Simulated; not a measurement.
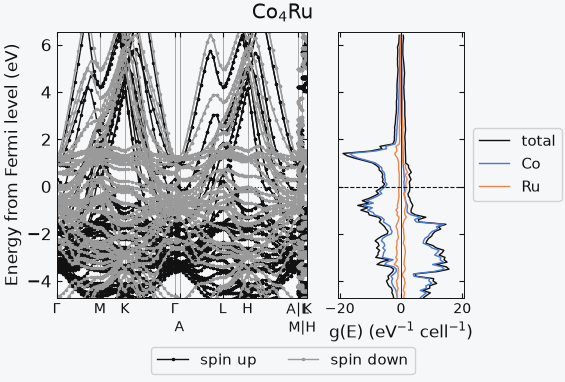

Band structure and density of states. Energies are counted from the Fermi level. The partial curves are projected on Löwdin-orthogonalised atomic shells. Spin-down states are drawn negative.

The material is Co4Ru, space group P6_3/mmc (No. 194), 10 atoms in the cell.

DFT r2SCAN, scalar-relativistic, plane waves, PAW, spin-polarised, 18×18×2 k mesh.

Metal, semiconductor or insulator?

A metal: 10 spin-up and 12 spin-down bands cross the Fermi level along this path.

What is the density of states at the Fermi level?

The density of states at the Fermi level is about 9.3 per eV and cell (mean within 0.25 eV), or 0.93 per atom.

What carries the states at the Fermi level?

By projected weight, the states within 0.3 eV of the Fermi level are Co (75 %) and Ru (25 %).

What do the unequal spin channels mean for the moment?

The two spin channels differ: the cell has a net moment of 14.0 μB, with spin up in the majority.

Which levels at M lie nearest to the Fermi level?

At M the nearest levels lie 0.36 eV below and 0.20 eV above the Fermi level.

The run may have settled in a state above the lowest, so this need not be the ground state. The structure is an invented one, so it need not be a known or stable phase. The atoms aren't at rest in this cell (largest force 0.3 eV/Å), so the relaxed material can differ. Some starting moments didn't survive the run.

Run time: the r2SCAN single point behind this (10 atoms in its input) took 9 min (wall time) on one thread of Intel Xeon 6975P-C (Granite Rapids), with a peak memory of 2 GiB. The command was `dft run input.yaml --threads 1 --pin off --max-ram 2560MiB --backend cpu --events-out ev --progress --plain --runs-dir out`. The host was shared, and the program was a development build.
